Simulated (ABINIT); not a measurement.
# LiBeH₃: infrared lines

LiBeH₃, cubic, space group Pm3̄m (No. 221), with a = 3.121 Å. Zone-centre modes computed with LDA in ABINIT (a plane-wave cutoff of 1034 eV and 8 × 8 × 8 k-points), at the computed lattice constants. Each line is drawn with a width of 6 cm⁻¹, chosen for the plot; the lines are those of transverse modes, and the longitudinal ones of polar modes lie higher.

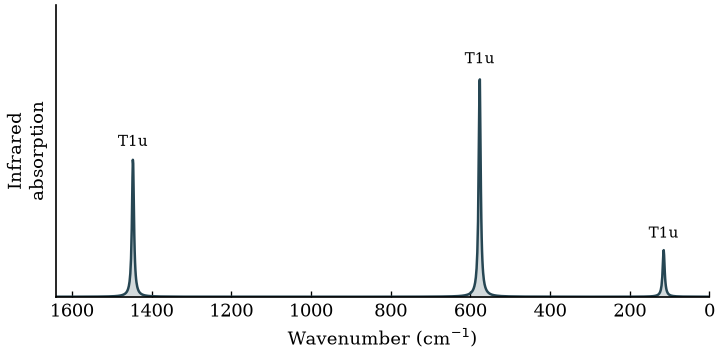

Of the 15 modes at the zone centre three are acoustic. The other 12 lie at four frequencies. The strongest infrared line is the T1u one at 576.6 cm⁻¹. The vibrations raise the dielectric constant from 7.11 (electrons alone) to 109.2. Away from the zone centre this structure has imaginary frequencies with LDA, so it isn't stable at this level.

| frequency (cm⁻¹) | modes | symmetry | infrared (strongest = 100) |
| --- | --- | --- | --- |
| 115.0 | 3 | T1u | 21 |
| 576.6 | 3 | T1u | 100 |
| 807.2 | 3 | T2u | 0 |
| 1446.6 | 3 | T1u | 63 |

This is a hypothetical crystal: its structure was drawn up for calculations, not measured.

Run time: 0.67 s on 1 thread of Intel Xeon 6975P-C (Granite Rapids), shared host (ABINIT, zone-centre analysis, LDA, LiBeH3, 5 atoms, k-mesh 8×8×8, cutoff 38 Ha). The earlier runs whose files it reads are not counted.
